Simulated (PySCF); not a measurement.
# C2H9FO2Si2 (SMILES OC(F)(C[SiH3])O[SiH3]): what the fields show

Input file:

```
{"job": {"kind": "nmr", "xc": "PBE0", "basis": "pcSseg-1"}, "charge": 0, "multiplicity": 1}
C      0.205997    -0.881568     0.441646
O      0.855075     0.302350     0.733306
Si     2.184729     0.906763    -0.113016
C     -0.858964    -0.731879    -0.620188
Si    -2.105484     0.651843    -0.280427
O     -0.341175    -1.392317     1.573213
F      1.183137    -1.756368    -0.030855
H      3.436453     0.191232     0.259022
H      1.954238     0.802034    -1.583176
H      2.271810     2.332166     0.299410
H     -1.385732    -1.693567    -0.714247
H     -0.367918    -0.536651    -1.586228
H     -3.181760     0.565685    -1.314694
H     -1.448016     1.987682    -0.397359
H     -2.716746     0.514285     1.072292
H      0.302842    -1.272658     2.283534
```

Launched as:

```sh
OMP_NUM_THREADS=1 python cluster_run.py task.json out
```

Geometry: PBE0-D3(BJ)/def2-SVP.

The calculation used PBE0/pcSseg-1, SCF density, gas phase, non-relativistic (PySCF 2.14.0).

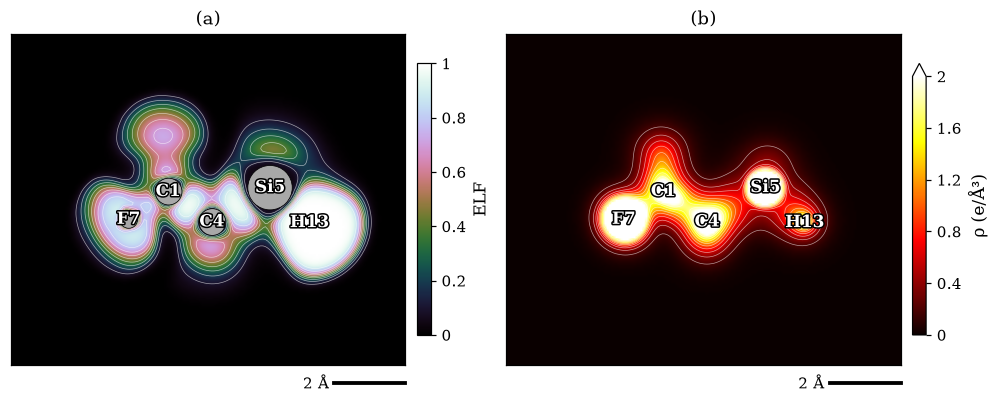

Figure 1. (a) electron localisation function; (b) electron density on the plane of atoms C4, Si5 and H13. Grey discs cover the atomic cores in the ELF map.

> What do the fields say about this system?

The section cuts through C, Si, F and H sites. C–F (1.39 Å): ρ at the midpoint is about 2 e/Å³, with its minimum of 1.7 e/Å³ about 0.5 Å from C; the ELF peaks at about 0.80 between the atoms (a shared but strongly polarised pair). C–C (1.51 Å): ρ is about 1.8 e/Å³ halfway; the ELF peaks at about 0.95 between the atoms: a covalent bond. C–Si (1.89 Å): the density is about 0.92 e/Å³ at the midpoint; the ELF peaks at about 0.95 between the atoms; a shared electron pair. The ELF also peaks beside F7, away from the bonds: lone-pair regions.

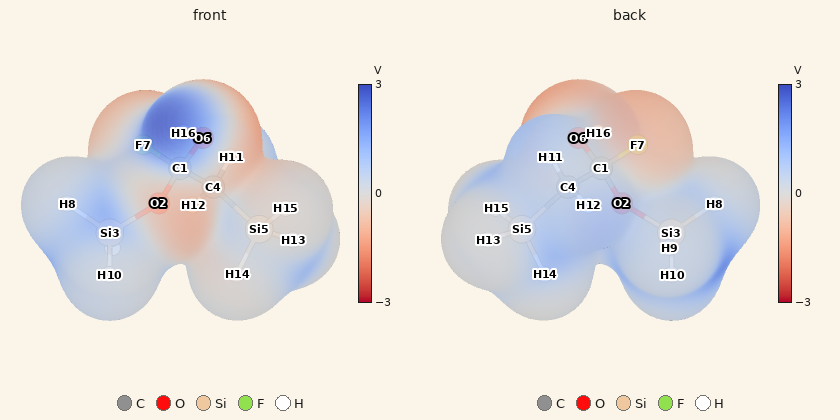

Figure 2. The molecular electrostatic potential painted on the density surface at 0.002 e/bohr³, seen from the front and from behind; the colour scale runs from red (negative) to blue (positive).

> Describe the electrostatic potential map.

The most negative region (about −1.1 V, or −25 kcal/mol for a unit charge) lies over O6, the most positive (about +2.4 V, or +55 kcal/mol for a unit charge) over H16. O6 is a likely acceptor of a hydrogen bond.

> What dipole moment does the calculation give?

Its dipole moment is 1.04 D.

The PBE0/pcSseg-1 NMR shielding run behind this (16 atoms in its input) took 30 s of wall time on one thread of Arm Neoverse V2, with a peak memory of 0.88 GiB. The host was shared with other jobs.
